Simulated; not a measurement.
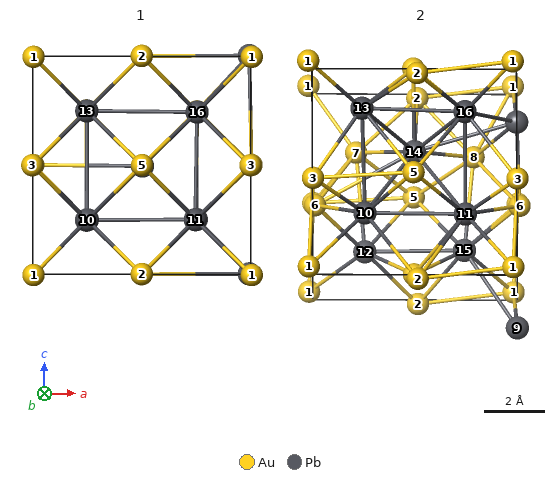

Two geometries of solid PbAu (a generated structure, set up in P1) (coarse preliminary run), drawn at one scale. One is the start of a relaxation, the other its converged end. Style: ball-and-stick. Shown: the cell of the calculation, along the b axis.

Theory: DFT PBE, scalar-relativistic, plane waves, PAW. Set-up: plane-wave cutoff 420 eV; k-point mesh 2 × 2 × 2; occupations gaussian; smearing width 0.1 eV; mesh shifted by (0.5, 0.5, 0.5); no spin polarisation; cell and atoms relaxed; force threshold 0.04 eV/Å; at most 50 steps.

Which geometry has the lower energy?

Structure 2 is the relaxed one. Case: elements placed on the bcc lattice with unlike neighbours. Over 24 accepted moves (26 points after the start) the energy falls by 200 meV per atom. Largest force component: 1.4 eV/Å at the start, 0.03 eV/Å at the end. The pressure goes from −0.22 to −0.09 GPa. The SCF was repeated twice at an unchanged geometry on a basis and grid sized afresh for the cell, which shifted the energy by 3.4 meV per atom at most. The largest move relative to the cell is that of a Pb atom, 1.45 Å roughly along [0 1 −3]. By element the largest moves are Pb 1.45 Å, Au 0.85 Å. The volume changes by +0.7 %, with a 7.368 → 6.903 Å (−6.3 %), b 7.368 → 8.549 Å (+16.0 %), c 7.368 → 7.000 Å (−5.0 %), α 90.0° → 102.7°, β 90.0° → 90.4°, γ 90.0° → 89.9°. Some distances before and after: Pb–Pb 3.176 → 5.125 Å, Pb–Pb 3.212 → 5.149 Å, Au–Pb 3.162 → 4.968 Å, Au–Pb 5.225 → 3.537 Å. Bond angles that change, for instance: Pb–Pb–Pb 179.1° → 120.7°, Au–Pb–Pb 108.2° → 165.6°, Au–Pb–Pb 108.3° → 164.4°. The space group stays P1 (No. 1).

Limits of the set-up: the k-point mesh is coarse for a cell with partly filled bands.

Cost: the PBE cell relaxation behind this (16 atoms in its input) took 2.4 min of wall time on 4 threads of Intel Xeon 6975P-C (Granite Rapids), with a peak memory of 1.5 GiB. Command: `dft run input.yaml --threads 4 --pin off --max-ram 9216MiB --backend cpu --events-out ev --progress --plain --runs-dir out`. The host was shared with other jobs. The program was a development build.
